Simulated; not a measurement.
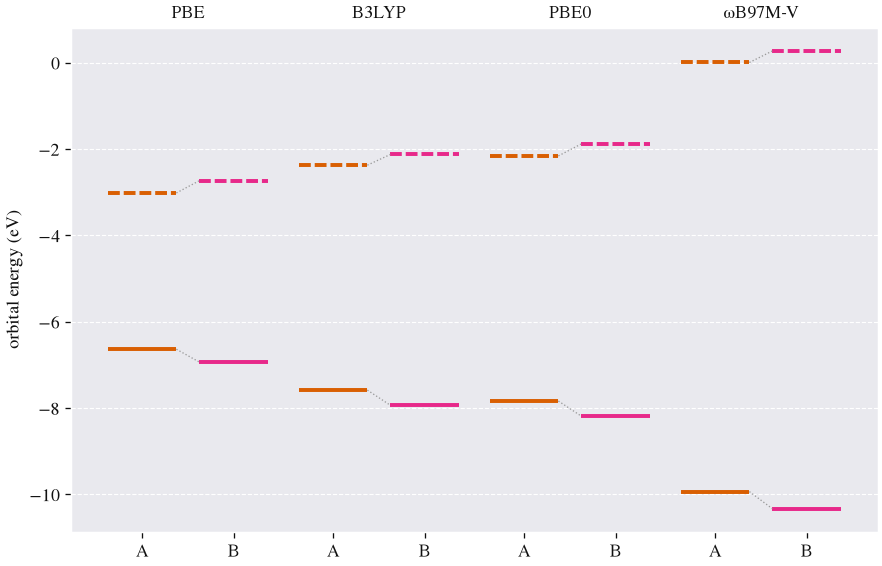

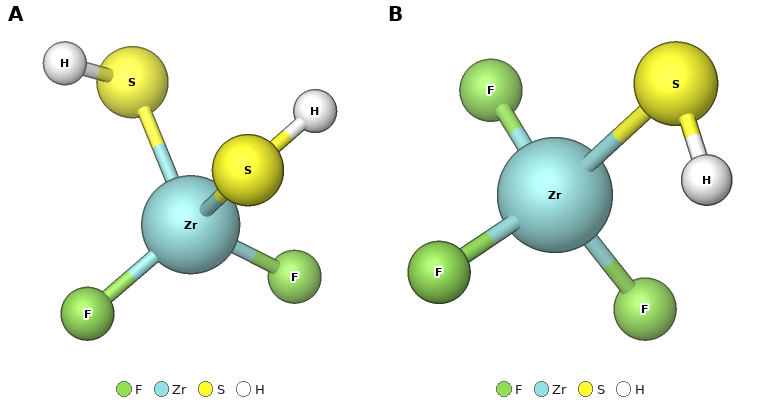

One change: A, ZrH₂S₂F₂ (SMILES [F][Zr]([F])([SH])[SH]), becomes B, ZrHSF₃ (SMILES [F][Zr]([F])([F])[SH]). SH on Zr is replaced by F. HOMO (solid) and LUMO (dashed) computed in def2-TZVPP at PBE0-D4/def2-TZVP geometries, both minima by their frequencies, gas phase. Empty levels above zero depend strongly on the basis.

What does the change do to HOMO and LUMO?

PBE: the HOMO falls by 0.30 eV, the LUMO rises by 0.28 eV, and the separation goes from 3.62 to 4.20 eV. B3LYP: the HOMO falls by 0.35 eV, the LUMO rises by 0.25 eV, and the separation goes from 5.21 to 5.81 eV. PBE0: the HOMO falls by 0.35 eV, the LUMO rises by 0.28 eV, and the separation goes from 5.68 to 6.31 eV. ωB97M-V: the HOMO falls by 0.40 eV, the LUMO rises by 0.27 eV, and the separation goes from 9.94 to 10.60 eV.

Do the functionals agree on the effect?

They agree on the direction for both levels; the HOMO shift lies between −0.40 and −0.30 eV and the LUMO shift between 0.25 and 0.28 eV, while the separations themselves differ by up to 6.4 eV between functionals.

Caveats: core potentials past krypton.
